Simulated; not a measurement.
A free Tc atom in the configuration [Kr] 4d3 5s2 5p2 (open shells shared over both j by 2j + 1). The calculation used the in-house radial solver at this level: Dirac Kohn-Sham, PBE, spin-unpolarised, spherical densities, finite nucleus.

Wanted: the radial probability densities P² (large components) of 5s, 4d3/2 and 5p3/2.

4d3/2: outer maximum at 1.22 bohr, ⟨r⟩ = 1.53 bohr, 1 node, eigenvalue −14.5 eV; 5s: outer maximum at 2.51 bohr, ⟨r⟩ = 2.90 bohr, 4 nodes, eigenvalue −8.42 eV; 5p3/2: outer maximum at 3.12 bohr, ⟨r⟩ = 3.78 bohr, 3 nodes, eigenvalue −3.41 eV.

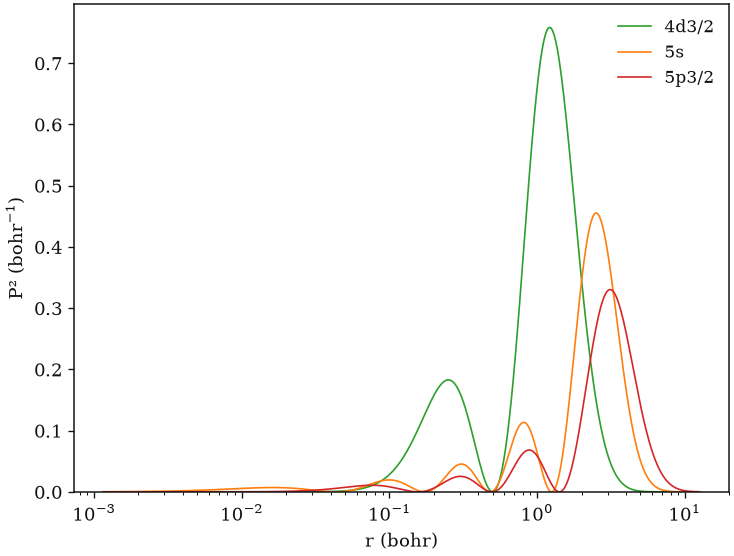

The run behind this took 0.16 s of wall time on one thread (processor not recorded).
